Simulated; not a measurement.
**Nudged elastic band of MoHClF$_{5}$**

MoHClF$_{5}$, multiplicity 2, computed with UKS PBE/def2-SVP.

It belongs to a series of runs on one base structure; here: band between the two ends. Figures and captions count atoms from 1; the log counts them from 0 in places.

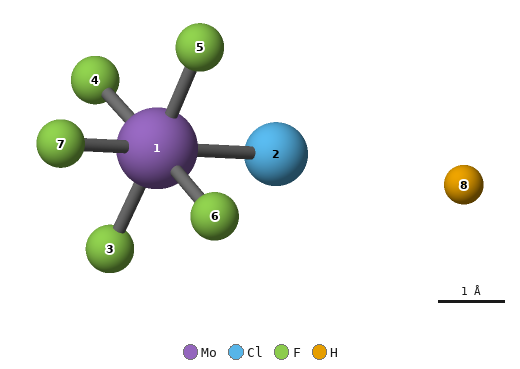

The structure as given in the input (ball-and-stick view, seen at a tilt; atoms are numbered from 1 in the order of the input). Sticks mark near contacts.

The input
```yaml
crystal:
  periodic: [false, false, false]
  atoms:
    - { symbol: Mo, position_ang: [-0.01095, 0.01095, -0.139695] }
    - { symbol: Cl, position_ang: [-0.065015, 0.065014, 2.146353] }
    - { symbol: F, position_ang: [1.835624, 0.010833, -0.137956] }
    - { symbol: F, position_ang: [-0.009975, 1.855602, -0.223734] }
    - { symbol: F, position_ang: [-1.855602, 0.009975, -0.223736] }
    - { symbol: F, position_ang: [-0.010833, -1.835625, -0.137957] }
    - { symbol: F, position_ang: [0.032349, -0.032348, -1.991256] }
    - { symbol: H, position_ang: [0.084403, -0.084401, 5.727979] }
magnetization:
  spin_polarized: true
  initial_magnetization: 1
basis:
  gaussian: { orbitals: def2-SVP }
hamiltonian:
  xc: pbe
neb:
  order_check: false
  images: 7
  f_tol: 0.05
  max_iterations: 60
  final_atoms:
    - { symbol: Mo, position_ang: [0.09257681, -0.00183841, 0.03512278] }
    - { symbol: Cl, position_ang: [0.52990681, 0.02059077, 2.81715064] }
    - { symbol: F, position_ang: [1.89045329, 0.02094526, -0.52708524] }
    - { symbol: F, position_ang: [0.20453586, 1.78680709, 0.42132153] }
    - { symbol: F, position_ang: [-1.68639691, -0.01017696, 0.72353051] }
    - { symbol: F, position_ang: [0.2417934, -1.78344921, 0.44201188] }
    - { symbol: F, position_ang: [-0.4934376, -0.03513763, -1.70891689] }
    - { symbol: H, position_ang: [-0.77943066, 0.00225909, 2.81686281] }
  initial_path:
    images:
      - { positions_ang: [[-0.01095, 0.01095, -0.139695], [-0.065015, 0.065014, 2.146353], [1.835624, 0.010833, -0.137956], [-0.009975, 1.855602, -0.223734], [-1.855602, 0.009975, -0.223736], [-0.010833, -1.835625, -0.137957], [0.032349, -0.032348, -1.991256], [0.084403, -0.084401, 5.727979]] }
      - { positions_ang: [[-0.00813323, 0.00813327, -0.10477127], [-0.04900525, 0.04900451, 2.24976456], [1.81929722, 0.00804557, -0.10324351], [-0.00740192, 1.83412221, -0.16802401], [-1.83412217, 0.00740196, -0.16802554], [-0.00804553, -1.81929793, -0.10324428], [0.02456454, -0.02456372, -1.93594191], [0.06284736, -0.06284587, 5.35348396]] }
      - { positions_ang: [[-0.00531646, 0.00531653, -0.06984754], [-0.03299551, 0.03299502, 2.35317613], [1.80297043, 0.00525815, -0.06853102], [-0.00482884, 1.81264242, -0.11231403], [-1.81264234, 0.00482892, -0.11231507], [-0.00525807, -1.80297085, -0.06853156], [0.01678007, -0.01677945, -1.88062782], [0.04129172, -0.04129075, 4.97898892]] }
      - { positions_ang: [[-0.00249969, 0.0024998, -0.03492382], [-0.01698576, 0.01698553, 2.45658769], [1.78664365, 0.00247072, -0.03381852], [-0.00225577, 1.79116263, -0.05660404], [-1.79116252, 0.00225588, -0.05660461], [-0.0024706, -1.78664378, -0.03381884], [0.00899561, -0.00899517, -1.82531373], [0.01973608, -0.01973562, 4.60449387]] }
      - { positions_ang: [[0.00031709, -0.00031693, -9.0e-08], [-0.00097601, 0.00097604, 2.55999926], [1.77031686, -0.0003167, 0.00089397], [0.00031731, 1.76968284, -0.00089406], [-1.76968269, -0.00031716, -0.00089415], [0.00031686, -1.7703167, 0.00089388], [0.00121114, -0.0012109, -1.76999964], [-0.00181956, 0.00181951, 4.22999883]] }
      - { positions_ang: [[0.02338202, -0.0006973, 0.00878063], [0.13174469, 0.00587972, 2.6242871], [1.80035097, 0.00499879, -0.13110083], [0.05137195, 1.77396391, 0.10465984], [-1.74886124, -0.00278211, 0.18021202], [0.060686, -1.77359983, 0.11117338], [-0.12245104, -0.00969258, -1.75472895], [-0.19622233, 0.0019294, 3.87671483]] }
      - { positions_ang: [[0.04644695, -0.00107767, 0.01756134], [0.2644654, 0.01078341, 2.68857495], [1.83038507, 0.01031428, -0.26309564], [0.10242659, 1.77824497, 0.21021373], [-1.7280398, -0.00524706, 0.36131818], [0.12105513, -1.77688296, 0.22145288], [-0.24611323, -0.01817427, -1.73945827], [-0.39062511, 0.0020393, 3.52343082]] }
      - { positions_ang: [[0.06951188, -0.00145804, 0.02634206], [0.3971861, 0.01568709, 2.75286279], [1.86041918, 0.01562977, -0.39509044], [0.15348123, 1.78252603, 0.31576763], [-1.70721836, -0.00771201, 0.54242434], [0.18142426, -1.78016608, 0.33173238], [-0.36977541, -0.02665595, -1.72418758], [-0.58502788, 0.00214919, 3.17014682]] }
      - { positions_ang: [[0.09257681, -0.00183841, 0.03512278], [0.52990681, 0.02059077, 2.81715064], [1.89045329, 0.02094526, -0.52708524], [0.20453586, 1.78680709, 0.42132153], [-1.68639691, -0.01017696, 0.72353051], [0.2417934, -1.78344921, 0.44201188], [-0.4934376, -0.03513763, -1.70891689], [-0.77943066, 0.00225909, 2.81686281]] }
```

Run as:
```bash
dft run input.yaml --threads 4 --pin off --max-ram 5120MiB --backend cpu --events-out ev --progress --plain --runs-dir out
```

Output
```
Engine: dft, aarch64-unknown-linux-gnu
Functional definition: PBE
  parameter kappa = 0.804
  parameter beta = 0.06672455060314922
  exchange = pbe_x(kappa = kappa, mu = beta*pi^2/3)
  correlation = pbe_c(beta = beta)
1296 factors; their error is unknown
mean field evaluation 1: about -27939.3735 eV, gradient 5.8e1 eV
mean field evaluation 2: about -27655.5049 eV, gradient 2.4e2 eV
mean field evaluation 4: about -27927.8873 eV, gradient 8.5e1 eV
mean field evaluation 8: about -27951.6673 eV, gradient 6.4e-1 eV
mean field evaluation 16: about -27951.6124 eV, gradient 1.5e-3 eV
mean field evaluation 32: about -27951.6117 eV, gradient 1.6e-1 eV
mean field evaluation 64: about -27946.6501 eV, gradient 8.9e0 eV
mean field -27951.61243207 eV, -1027.2028105953 hartree, gradient 3.1e-5 eV, S^2 0.750001; 5 other end points of the search recorded, 0 dependent functions left out
the calculation of the forces begins
reference -27951.61251469 eV, -1027.2028136315 hartree; 39, 38 occupied and 85, 86 virtual orbitals, 1296 factors
1296 factors; their error is unknown
mean field evaluation 96: about -27953.5607 eV, gradient 4.5e-4 eV
mean field -27953.56070460 eV, -1027.2744082899 hartree, gradient 2.3e-5 eV, S^2 0.752452; 6 other end points of the search recorded, 0 dependent functions left out
[... from here on the field's lines of each further geometry are left out, up to the last ...]
NEB iter   1: max|band force component| = 1.224e1 eV/Å  barrier→ = 0.7571 eV  barrier← = 2.7053 eV  Δτ_max = 0.2000 Å  (2390 SCF iters)
NEB iter   2: max|band force component| = 4.133e0 eV/Å  barrier→ = 0.2733 eV  barrier← = 2.2216 eV  Δτ_max = 0.2000 Å  (356 SCF iters)
NEB iter   3: max|band force component| = 1.639e0 eV/Å  barrier→ = 0.2182 eV  barrier← = 2.1665 eV  Δτ_max = 0.1979 Å  (326 SCF iters)
NEB iter   4: max|band force component| = 1.238e0 eV/Å  barrier→ = 0.0822 eV  barrier← = 2.0305 eV  Δτ_max = 0.1997 Å  (333 SCF iters)
NEB iter   5: max|band force component| = 7.969e-1 eV/Å  barrier→ = 0.0714 eV  barrier← = 2.0197 eV  Δτ_max = 0.2000 Å  (332 SCF iters)
NEB iter   6: max|band force component| = 8.384e-1 eV/Å  barrier→ = 0.0370 eV  barrier← = 1.9853 eV  Δτ_max = 0.1002 Å  (337 SCF iters)
NEB iter   7: max|band force component| = 1.098e0 eV/Å  barrier→ = 0.0247 eV  barrier← = 1.9730 eV  Δτ_max = 0.0500 Å  (324 SCF iters)
NEB iter   8: max|band force component| = 2.264e-1 eV/Å  barrier→ = 0.0197 eV  barrier← = 1.9679 eV  CI = image 2  Δτ_max = 0.1026 Å  (303 SCF iters)
NEB iter   9: max|band force component| = 1.710e-1 eV/Å  barrier→ = 0.0187 eV  barrier← = 1.9669 eV  CI = image 2  Δτ_max = 0.1015 Å  (326 SCF iters)
NEB iter  10: max|band force component| = 2.153e-1 eV/Å  barrier→ = 0.0160 eV  barrier← = 1.9643 eV  CI = image 2  Δτ_max = 0.0999 Å  (307 SCF iters)
NEB iter  11: max|band force component| = 1.465e-1 eV/Å  barrier→ = 0.0082 eV  barrier← = 1.9565 eV  CI = image 2  Δτ_max = 0.2000 Å  (315 SCF iters)
NEB iter  12: max|band force component| = 1.308e0 eV/Å  barrier→ = -0.0016 eV  barrier← = 1.9467 eV  CI = image 1  Δτ_max = 0.1007 Å  (325 SCF iters)
NEB iter  13: max|band force component| = 9.691e-1 eV/Å  barrier→ = -0.0016 eV  barrier← = 1.9467 eV  CI = image 1  Δτ_max = 0.2000 Å  (315 SCF iters)
NEB iter  14: max|band force component| = 2.039e0 eV/Å  barrier→ = 0.1430 eV  barrier← = 2.0913 eV  CI = image 3  Δτ_max = 0.0997 Å  (312 SCF iters)
NEB iter  15: max|band force component| = 7.443e-1 eV/Å  barrier→ = 0.0321 eV  barrier← = 1.9803 eV  CI = image 3  Δτ_max = 0.0575 Å  (303 SCF iters)
NEB iter  16: max|band force component| = 2.326e-1 eV/Å  barrier→ = 0.0046 eV  barrier← = 1.9529 eV  CI = image 3  Δτ_max = 0.0615 Å  (294 SCF iters)
NEB iter  17: max|band force component| = 6.288e-2 eV/Å  barrier→ = -0.0009 eV  barrier← = 1.9474 eV  CI = image 3  Δτ_max = 0.1079 Å  (289 SCF iters)
NEB iter  18: max|band force component| = 2.313e-1 eV/Å  barrier→ = -0.0011 eV  barrier← = 1.9471 eV  CI = image 1  Δτ_max = 0.0545 Å  (289 SCF iters)
NEB iter  19: max|band force component| = 1.779e-1 eV/Å  barrier→ = -0.0011 eV  barrier← = 1.9472 eV  CI = image 1  Δτ_max = 0.1089 Å  (294 SCF iters)
NEB iter  20: max|band force component| = 2.454e-1 eV/Å  barrier→ = -0.0010 eV  barrier← = 1.9472 eV  CI = image 1  Δτ_max = 0.0547 Å  (312 SCF iters)
NEB iter  21: max|band force component| = 2.829e-1 eV/Å  barrier→ = -0.0010 eV  barrier← = 1.9473 eV  CI = image 1  Δτ_max = 0.0273 Å  (304 SCF iters)
NEB iter  22: max|band force component| = 1.890e-1 eV/Å  barrier→ = -0.0010 eV  barrier← = 1.9473 eV  CI = image 1  Δτ_max = 0.0546 Å  (274 SCF iters)
NEB iter  23: max|band force component| = 1.790e-1 eV/Å  barrier→ = -0.0009 eV  barrier← = 1.9473 eV  CI = image 1  Δτ_max = 0.0546 Å  (280 SCF iters)
NEB iter  24: max|band force component| = 1.280e-1 eV/Å  barrier→ = -0.0009 eV  barrier← = 1.9474 eV  CI = image 1  Δτ_max = 0.0546 Å  (271 SCF iters)
NEB iter  25: max|band force component| = 1.876e-1 eV/Å  barrier→ = -0.0009 eV  barrier← = 1.9474 eV  CI = image 1  Δτ_max = 0.0273 Å  (270 SCF iters)
NEB iter  26: max|band force component| = 1.318e-1 eV/Å  barrier→ = -0.0009 eV  barrier← = 1.9474 eV  CI = image 1  Δτ_max = 0.0273 Å  (268 SCF iters)
NEB iter  27: max|band force component| = 9.507e-2 eV/Å  barrier→ = -0.0008 eV  barrier← = 1.9474 eV  CI = image 1  Δτ_max = 0.0273 Å  (286 SCF iters)
NEB iter  28: max|band force component| = 7.297e-2 eV/Å  barrier→ = -0.0008 eV  barrier← = 1.9474 eV  CI = image 1  Δτ_max = 0.0273 Å  (276 SCF iters)
NEB iter  29: max|band force component| = 8.985e-2 eV/Å  barrier→ = -0.0008 eV  barrier← = 1.9475 eV  CI = image 1  Δτ_max = 0.0137 Å  (273 SCF iters)
the calculation of the forces begins
reference -27953.53507192 eV, -1027.2734663064 hartree; 39, 38 occupied and 85, 86 virtual orbitals, 1296 factors
1296 factors; their error is unknown
mean field evaluation 2944: about -27940.9028 eV, gradient 2.2e1 eV
mean field -27951.61324604 eV, -1027.2028405081 hartree, gradient 8.3e-5 eV, S^2 0.750003; 4 other end points of the search recorded, 0 dependent functions left out
the calculation of the forces begins
reference -27951.61332848 eV, -1027.2028435377 hartree; 39, 38 occupied and 85, 86 virtual orbitals, 1296 factors
NEB iter  30: max|band force component| = 4.495e-2 eV/Å  barrier→ = -0.0008 eV  barrier← = 1.9475 eV  CI = image 1  Δτ_max = 0.0000 Å  (967 SCF iters)
```

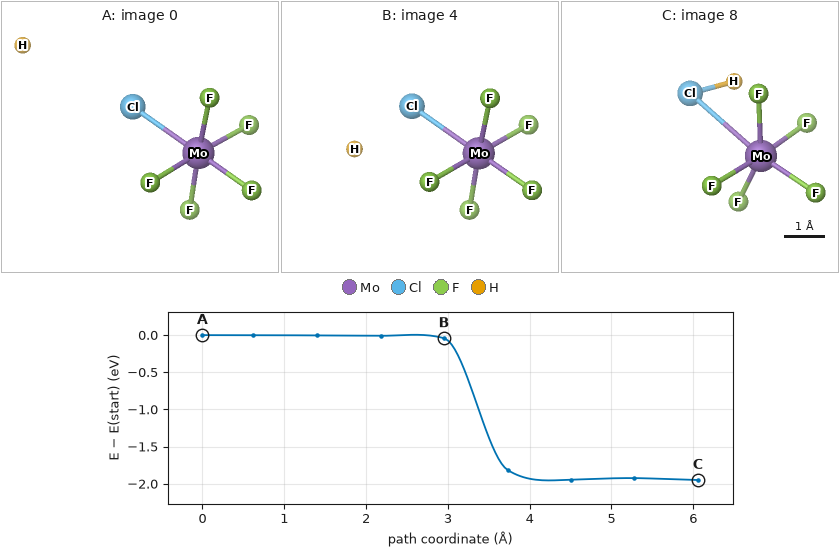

Images of the last band (counted from 0; ball-and-stick, seen at a tilt) above the energy along the path; the line is a cubic interpolation that uses the forces. No image lies above both ends; the end is 1.948 eV below the start. A local maximum stands at image 7, −1.923 eV from the start. The path is 6.06 Å long. The band converged in 30 iterations.

```
Total energy: -27951.61332848 eV, -1027.2028435377 hartree
Atom 0 at    -0.030187     0.057163    -0.119024 Å, force     0.001076    -0.002258     0.000596 eV/Å
Atom 1 at    -0.185229     0.353682     2.142836 Å, force    -0.001583     0.002948    -0.000728 eV/Å
Atom 2 at     1.814418     0.057465    -0.034511 Å, force    -0.000028     0.000120     0.000016 eV/Å
Atom 3 at    -0.017093     1.882481    -0.398180 Å, force     0.000007     0.000125     0.000027 eV/Å
Atom 4 at    -1.869280     0.044953    -0.284488 Å, force    -0.000047     0.000152     0.000026 eV/Å
Atom 5 at    -0.037147    -1.778766     0.078643 Å, force     0.000043     0.000032     0.000006 eV/Å
Atom 6 at     0.094440    -0.181087    -1.951885 Å, force    -0.000088     0.000047    -0.000027 eV/Å
Atom 7 at     0.230078    -0.435891     5.586607 Å, force     0.000619    -0.001166     0.000082 eV/Å
Dipole moment:    -0.012173     0.023330     0.190703 e Å
this run last wrote the band of iteration 30 to [file]
```

The last band as extended XYZ (Å, eV, eV/Å)
```
8
Properties=species:S:1:pos:R:3:forces:R:3 image=0 energy=-27951.61243
Mo   -0.0109    0.0109   -0.1397   -0.0012   0.0012   0.0058
Cl   -0.0650    0.0650    2.1464    0.0015  -0.0015  -0.0148
F     1.8356    0.0108   -0.1380   -0.0027  -0.0005   0.0023
F    -0.0100    1.8556   -0.2237    0.0015  -0.0014  -0.0007
F    -1.8556    0.0100   -0.2237    0.0014  -0.0015  -0.0007
F    -0.0108   -1.8356   -0.1380    0.0005   0.0027   0.0023
F     0.0323   -0.0323   -1.9913   -0.0012   0.0012   0.0043
H     0.0844   -0.0844    5.7280    0.0003  -0.0003   0.0015
8
Properties=species:S:1:pos:R:3:forces:R:3 image=1 energy=-27951.61325
Mo   -0.0302    0.0572   -0.1190    0.0011  -0.0023   0.0006
Cl   -0.1852    0.3537    2.1428   -0.0016   0.0029  -0.0007
F     1.8144    0.0575   -0.0345    0.0000   0.0001   0.0000
F    -0.0171    1.8825   -0.3982    0.0000   0.0001   0.0000
F    -1.8693    0.0450   -0.2845    0.0000   0.0002   0.0000
F    -0.0371   -1.7788    0.0786    0.0000   0.0000   0.0000
F     0.0944   -0.1811   -1.9519   -0.0001   0.0000   0.0000
H     0.2301   -0.4359    5.5866    0.0006  -0.0012   0.0001
8
Properties=species:S:1:pos:R:3:forces:R:3 image=2 energy=-27951.61604
Mo   -0.0531    0.1116   -0.0505   -0.0003   0.0002   0.0006
Cl   -0.2947    0.6219    2.1654   -0.0012   0.0021  -0.0002
F     1.7869    0.1198    0.1044   -0.0001   0.0005   0.0012
F    -0.0237    1.9029   -0.4987    0.0003  -0.0001  -0.0012
F    -1.8848    0.0807   -0.2834   -0.0001   0.0003   0.0000
F    -0.0721   -1.6980    0.3171    0.0001   0.0003   0.0017
F     0.1393   -0.2941   -1.8478    0.0004  -0.0013   0.0007
H     0.4021   -0.8447    5.1135    0.0009  -0.0019  -0.0028
8
Properties=species:S:1:pos:R:3:forces:R:3 image=3 energy=-27951.62131
Mo   -0.0604    0.1591    0.0423    0.0003   0.0008  -0.0015
Cl   -0.3066    0.7982    2.2245   -0.0003   0.0028   0.0020
F     1.7794    0.1885    0.1995   -0.0005  -0.0008   0.0014
F    -0.0412    1.9208   -0.5128    0.0002   0.0004  -0.0009
F    -1.8921    0.1025   -0.1863    0.0003  -0.0017   0.0008
F    -0.0676   -1.6267    0.5144    0.0003   0.0008   0.0039
F     0.1356   -0.3491   -1.7286    0.0002  -0.0009   0.0019
H     0.4528   -1.1934    4.4670   -0.0004  -0.0014  -0.0075
8
Properties=species:S:1:pos:R:3:forces:R:3 image=4 energy=-27951.65479
Mo   -0.0446    0.1246    0.1164    0.0148  -0.0341  -0.0163
Cl   -0.2122    0.5778    2.3918    0.0286  -0.0596   0.0964
F     1.7972    0.1595    0.2387    0.0027  -0.0220   0.0240
F    -0.0358    1.9329   -0.2965    0.0064  -0.0056   0.0585
F    -1.8857    0.0958   -0.0265    0.0102  -0.0237   0.0559
F    -0.0455   -1.6960    0.4563    0.0134  -0.0308   0.0020
F     0.0822   -0.2240   -1.6976   -0.0091   0.0192   0.0249
H     0.3444   -0.9706    3.8373   -0.0669   0.1567  -0.2456
8
Properties=species:S:1:pos:R:3:forces:R:3 image=5 energy=-27953.42592
Mo   -0.0401    0.0665   -0.0103    0.0183  -0.0618  -0.1788
Cl   -0.0543    0.4293    2.7665    0.0663  -0.1764   0.4383
F     1.8412    0.0161    0.1220    0.0495  -0.0284  -0.0633
F     0.0715    1.9056   -0.0098    0.0236  -0.0358   0.3292
F    -1.9234    0.1834    0.0285   -0.0127  -0.0553  -0.0229
F    -0.1693   -1.6788    0.5705   -0.0137  -0.0086   0.1645
F    -0.0249   -0.2282   -1.8214   -0.0036  -0.0337  -0.1518
H     0.2993   -0.6939    3.3741   -0.1278   0.4001  -0.5151
8
Properties=species:S:1:pos:R:3:forces:R:3 image=6 energy=-27953.55650
Mo   -0.0038    0.0813    0.0004   -0.0043  -0.0041  -0.0006
Cl    0.2412    0.4835    2.8077   -0.0108  -0.0014  -0.0015
F     1.8690   -0.0675   -0.1842   -0.0018   0.0009   0.0126
F     0.1397    1.8944    0.1949    0.0000   0.0013  -0.0080
F    -1.8782    0.1802    0.2168   -0.0033   0.0062  -0.0067
F    -0.0392   -1.6032    0.7550   -0.0107   0.0006  -0.0093
F    -0.2147   -0.2180   -1.8027    0.0044   0.0003  -0.0013
H    -0.1142   -0.7507    3.0321    0.0265  -0.0037   0.0148
8
Properties=species:S:1:pos:R:3:forces:R:3 image=7 energy=-27953.53500
Mo    0.0391    0.0512   -0.0037    0.0275  -0.0164  -0.0025
Cl    0.5208    0.2499    2.7963    0.0069   0.0078  -0.0119
F     1.8866   -0.0398   -0.3766    0.0007   0.0093  -0.0017
F     0.1710    1.8543    0.2863    0.0025   0.0073   0.0025
F    -1.8001    0.0983    0.4464   -0.0199   0.0039   0.0139
F     0.0922   -1.6900    0.5827   -0.0021  -0.0086  -0.0067
F    -0.3605   -0.0870   -1.7945    0.0001  -0.0007  -0.0024
H    -0.5490   -0.4369    3.0831   -0.0156  -0.0026   0.0088
8
Properties=species:S:1:pos:R:3:forces:R:3 image=8 energy=-27953.56070
Mo    0.0926   -0.0018    0.0351    0.0099  -0.0030   0.0046
Cl    0.5299    0.0206    2.8172    0.0226  -0.0037   0.0065
F     1.8905    0.0209   -0.5271   -0.0059  -0.0038   0.0023
F     0.2045    1.7868    0.4213   -0.0015   0.0088  -0.0100
F    -1.6864   -0.0102    0.7235   -0.0085  -0.0057   0.0043
F     0.2418   -1.7834    0.4420    0.0008  -0.0021  -0.0002
F    -0.4934   -0.0351   -1.7089    0.0016   0.0076  -0.0007
H    -0.7794    0.0023    2.8169   -0.0189   0.0019  -0.0068
```

Key numbers

- outcome: converged
- highest image above the start: −0.001 eV
- highest image above the end: 1.948 eV
- hardware: 4 threads of Arm Neoverse V1, 24 GiB of memory available, shared host
- wall time: 13 min (CPU time 51 min)
- peak memory: 0.37 GiB

Whether the highest image is a saddle point, and of what order, was not checked.
